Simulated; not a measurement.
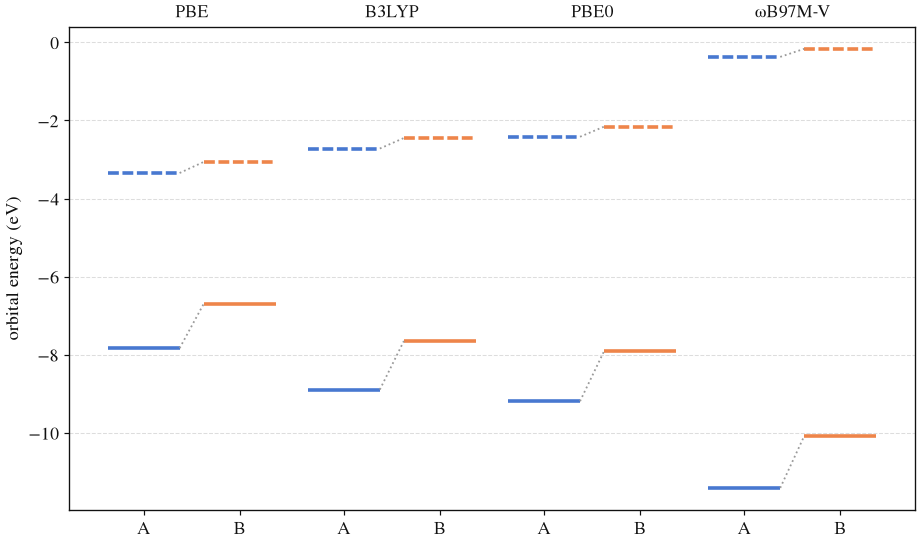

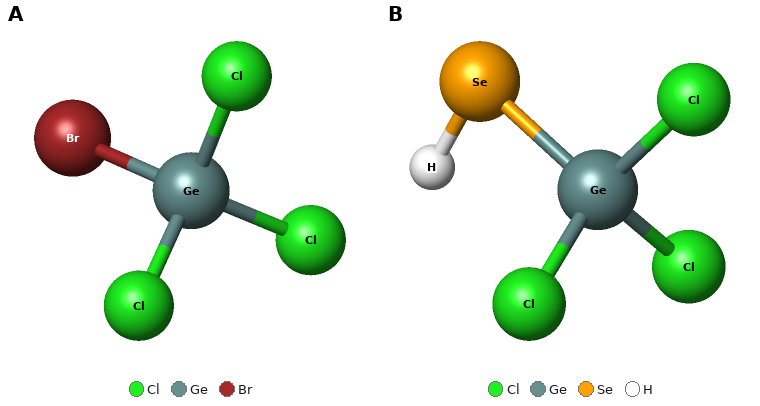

One change: A, GeBrCl₃ (SMILES [Cl][Ge]([Cl])([Cl])[Br]), becomes B, GeHSeCl₃ (SMILES [Cl][Ge]([Cl])([Cl])[SeH]). Br on Ge is replaced by SeH. HOMO (solid) and LUMO (dashed) computed in def2-TZVPP at PBE0-D4/def2-TZVP geometries, both minima by their frequencies, gas phase.

Question: What does the change do to HOMO and LUMO?

Answer: PBE: the HOMO rises by 1.13 eV, the LUMO rises by 0.28 eV, and the separation goes from 4.49 to 3.64 eV. B3LYP: the HOMO rises by 1.25 eV, the LUMO rises by 0.27 eV, and the separation goes from 6.17 to 5.20 eV. PBE0: the HOMO rises by 1.28 eV, the LUMO rises by 0.26 eV, and the separation goes from 6.77 to 5.75 eV. ωB97M-V: the HOMO rises by 1.33 eV, the LUMO rises by 0.21 eV, and the separation goes from 11.04 to 9.91 eV.

Question: Do the functionals agree on the effect?

Answer: They agree on the direction for both levels; the HOMO shift lies between 1.13 and 1.33 eV and the LUMO shift between 0.21 and 0.28 eV, while the separations themselves differ by up to 6.6 eV between functionals.
